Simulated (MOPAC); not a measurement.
# PM7 run of BSiNH4S (SMILES S[SiH]1BN1)

Aim: the vertical ionisation energy of BSiNH4S at PM7, from 2 runs. 

The results are computed with MOPAC 23.2.5.

6 further runs of the same task are left out: 6 set aside as unsound or not needed.

**1. The structure to begin with**

The species is BSiNH4S (8 atoms), meant as a singlet with charge 0. As SMILES, `S[SiH]1BN1`. Geometry: optimised at PM7. This is one conformer, not always the lowest.

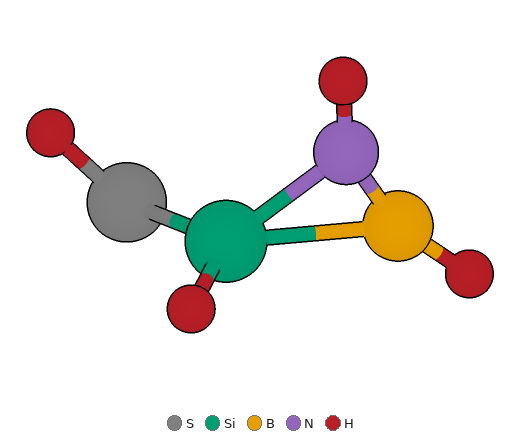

Viewed from a chosen angle; sulfur grey, silicon teal, boron amber, nitrogen purple, hydrogen red.

**2. The harmonic vibrations at PM7**

Input file run.mop:

```
PM7 FORCE THERMO(298,398,100) AUX(PRECISION=9) THREADS=1
BH4NSSi
S[SiH]1BN1
S     -2.160260 +1    -0.598533 +1    -0.278919 +1
Si    -0.404092 +1     0.059932 +1     0.553644 +1
B      1.403125 +1    -0.813673 +1    -0.147683 +1
N      1.061214 +1     0.343939 +1    -0.558462 +1
H     -2.832189 +1     0.516829 +1    -0.644420 +1
H     -0.331158 +1     0.740747 +1     1.830952 +1
H      2.012792 +1    -1.795030 +1    -0.008296 +1
H      1.210947 +1     1.164009 +1    -1.116560 +1
```

On the command line:

```console
$ mopac run.mop
```

run.out:

```text
MOPAC v23.2.5
PM7 CALCULATION RESULTS
[...]
           Empirical Formula: H4 N S Si B  =     8 atoms
      MOLECULAR POINT GROUP   :   C1
[...]
 DIPOLE           X         Y         Z       TOTAL
 POINT-CHG.     3.105     1.804     1.597     3.930
 HYBRID        -0.517    -0.466     1.566     1.714
 SUM            2.588     1.338     3.163     4.300
          GRADIENT NORM =   0.08070
[...]
          ZERO POINT ENERGY      27.332 KCAL/MOL
[...]
 FREQUENCY           141.15         Si2 -- B 3         +31.4% (232.9%)      1.3%
[...]
 FREQUENCY           194.65         Si2 -- N 4         +29.0% (177.8%)      0.5%
[...]
 FREQUENCY          2337.28         Si2 -- H 6         +99.5% (100.0%)    100.0%
[...]
 FREQUENCY          2496.40         S 1 -- H 5         +99.9% (100.0%)    100.0%
[...]
 FREQUENCY          2727.36         B 3 -- H 7         +94.0% ( 99.3%)    100.0%
[...]
 FREQUENCY          2743.52         N 4 -- H 8         +96.2% ( 99.4%)    100.0%
[...]
   TEMP. (K)   PARTITION FUNCTION   H.O.F.    ENTHALPY  HEAT CAPACITY ENTROPY
                                   KCAL/MOL   CAL/MOLE    CAL/K/MOL  CAL/K/MOL
 298.00  VIB.     0.8410D+01                  1975.8653    14.6013    10.8620
         ROT.     0.9518D+05                   888.2803     2.9808    25.7612
         INT.     0.8005D+06                  2864.1456    17.5821    36.6232
         TRA.     0.8116D+27                  1480.4672     4.9680    39.3682
         TOT.                      -29.001    4344.6128    22.5501    75.9914
 298.00  VIB.     0.8410D+01                  1975.8653    14.6013    10.8620
         ROT.     0.9518D+05                   888.2803     2.9808    25.7612
[...]
           FORCE CONSTANT IN CARTESIAN COORDINATES (Millidynes/A)
    ATOM   CHEMICAL       X               Y               Z
   NUMBER   SYMBOL  FORCE CONSTANT  FORCE CONSTANT  FORCE CONSTANT
      1       S        3.056313        1.590669        2.170632
      2      Si        4.159460        3.756255        2.103540
      3       B        1.348309        5.337550        7.014468
      4       N        1.831919        3.077453       10.299553
      5       H        0.588023        1.372657        1.969427
      6       H        1.132008        2.017582        0.410810
      7       H        0.444201        2.248669        1.853576
      8       H        0.455695        0.551808        4.054606
[...]
 * JOB ENDED NORMALLY *
[...]
```

Run time: 0.32 s. Hardware: 1 thread of Intel Xeon Platinum 8259CL at 2.50GHz (Skylake/Cascade Lake), shared host.

**3. The doublet cation: a single-point energy at PM7**

Input file run.mop:

```
UHF DISP CHARGE=1 DOUBLET 1SCF PM7 AUX(PRECISION=6) THREADS=1


S     -2.160260 1    -0.598533 1    -0.278919 1
Si    -0.404092 1     0.059932 1     0.553644 1
B      1.403125 1    -0.813673 1    -0.147683 1
N      1.061214 1     0.343939 1    -0.558462 1
H     -2.832189 1     0.516829 1    -0.644420 1
H     -0.331158 1     0.740747 1     1.830952 1
H      2.012792 1    -1.795030 1    -0.008296 1
H      1.210947 1     1.164009 1    -1.116560 1
```

On the command line:

```console
$ mopac run.mop
```

run.out:

```text
MOPAC v23.2.5
PM7 CALCULATION RESULTS
[...]
           Empirical Formula: H4 N S Si B  =     8 atoms
      MOLECULAR POINT GROUP   :   C1
[...]
     SCF FIELD WAS ACHIEVED
[...]
                              SUM =        169.84643 KCAL/MOL = FINAL HEAT OF FORMATION
          TOTAL ENERGY            =       -567.96891 EV
          ELECTRONIC ENERGY       =      -1596.47993 EV
          CORE-CORE REPULSION     =       1028.51101 EV
          COSMO AREA              =        123.87 SQUARE ANGSTROMS
          COSMO VOLUME            =        114.61 CUBIC ANGSTROMS
          IONIZATION POTENTIAL    =         13.978569 EV
          ALPHA SOMO LUMO (EV)    =        -14.015 -5.908
          BETA  SOMO LUMO (EV)    =        -13.979 -7.947
          NO. OF ALPHA ELECTRONS  =         11
          NO. OF BETA  ELECTRONS  =         10
          MOLECULAR WEIGHT        =         88.9938         POINT GROUP:  C1
[...]
                             CARTESIAN COORDINATES
   1    S       -2.160260000    -0.598533000    -0.278919000
   2   Si       -0.404092000     0.059932000     0.553644000
   3    B        1.403125000    -0.813673000    -0.147683000
   4    N        1.061214000     0.343939000    -0.558462000
   5    H       -2.832189000     0.516829000    -0.644420000
   6    H       -0.331158000     0.740747000     1.830952000
   7    H        2.012792000    -1.795030000    -0.008296000
   8    H        1.210947000     1.164009000    -1.116560000
           Empirical Formula: H4 N S Si B  =     8 atoms
      MOLECULAR POINT GROUP   :   C1
[...]
              NET ATOMIC CHARGES AND DIPOLE CONTRIBUTIONS
  ATOM NO.   TYPE          CHARGE      No. of ELECS.   s-Pop       p-Pop       d-Pop
    1          S          -0.076430        6.0764     1.84766     4.11053     0.11823
    2         Si           0.185321        3.8147     0.83719     2.79439     0.18310
    3          B           0.531517        2.4685     0.78521     1.68327
    4          N          -0.471400        5.4714     1.52215     3.94925
    5          H           0.211351        0.7886     0.78865
    6          H           0.116591        0.8834     0.88341
    7          H           0.124122        0.8759     0.87588
    8          H           0.378927        0.6211     0.62107
 DIPOLE           X         Y         Z       TOTAL
 POINT-CHG.     4.682     0.530    -0.035     4.713
 HYBRID        -0.451     1.008    -0.859     1.399
 SUM            4.232     1.538    -0.894     4.591
[...]
                    (S**2)  =    0.755685
[...]
 * JOB ENDED NORMALLY *
[...]
```

It took 0.06 s on 1 thread of Intel Xeon Platinum 8259CL at 2.50GHz (Skylake/Cascade Lake), shared host.

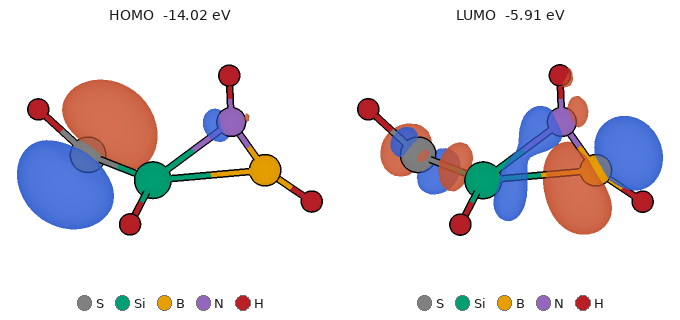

Frontier orbitals of this run (spin up), surfaces at ±0.2 Å^-3/2.

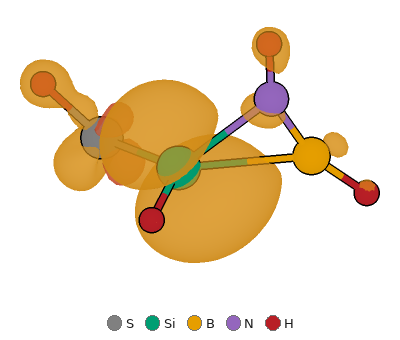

Spin density, surfaces at ±0.03 e/Å³.

**4. Outcome**

Level: PM7.

| quantity | value |
| --- | --- |
| run 2, PM7: heat of formation | -29.0 kcal/mol |
| run 2, PM7: lowest harmonic wavenumber | 141 cm⁻¹ |
| run 2, PM7: highest harmonic wavenumber | 2744 cm⁻¹ |
| run 2, PM7: zero-point energy | 114.4 kJ/mol |
| doublet cation: total energy | -20.87247 Eh |
| doublet cation: HOMO energy (over α and β) | -13.98 eV |
| doublet cation: LUMO energy (over α and β) | -7.95 eV |
| doublet cation: dispersion energy | -1.70 kJ/mol |
| doublet cation: heat of formation | 169.8 kcal/mol |
| doublet cation: ⟨S²⟩ | 0.756 |
| vertical ionisation energy (to the doublet cation) | 8.623 eV |

What this shows: The vertical ionisation energy comes to 8.62 eV (199 kcal/mol). All 18 modes (run 2, PM7) are real, so the shape is a minimum at this level.
